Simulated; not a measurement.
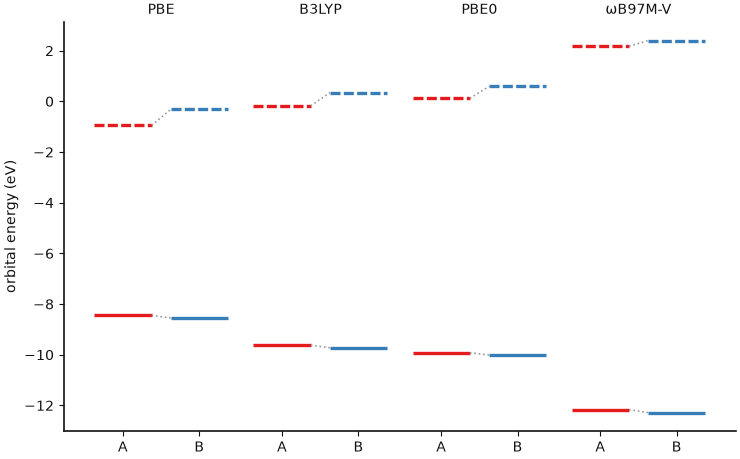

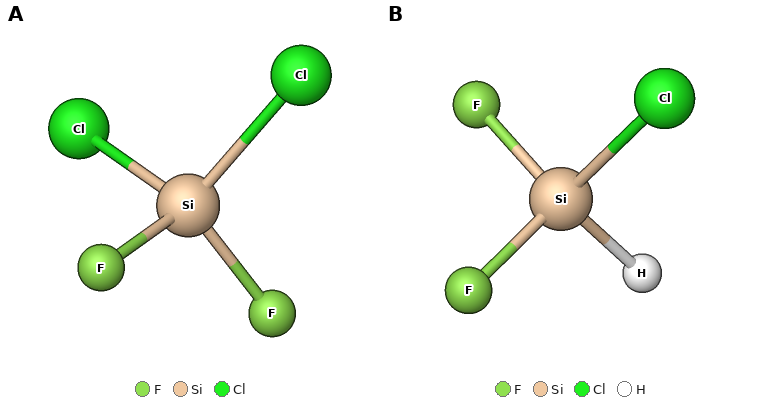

One change: A, SiCl₂F₂ (SMILES F[Si](F)(Cl)Cl), becomes B, SiHClF₂ (SMILES F[SiH](F)Cl). Cl on Si is replaced by H. HOMO (solid) and LUMO (dashed) computed in def2-TZVPP at PBE0-D4/def2-TZVP geometries, both minima by their frequencies, gas phase. Empty levels above zero depend strongly on the basis.

Question: What does the change do to HOMO and LUMO?

Answer: PBE: the HOMO falls by 0.10 eV, the LUMO rises by 0.63 eV, and the separation goes from 7.50 to 8.23 eV. B3LYP: the HOMO falls by 0.10 eV, the LUMO rises by 0.53 eV, and the separation goes from 9.44 to 10.07 eV. PBE0: the HOMO falls by 0.09 eV, the LUMO rises by 0.47 eV, and the separation goes from 10.04 to 10.60 eV. ωB97M-V: the HOMO falls by 0.12 eV, the LUMO rises by 0.23 eV, and the separation goes from 14.34 to 14.68 eV.

Question: Do the functionals agree on the effect?

Answer: They agree on the direction for both levels; the HOMO shift lies between −0.12 and −0.09 eV and the LUMO shift between 0.23 and 0.63 eV, while the separations themselves differ by up to 6.8 eV between functionals.
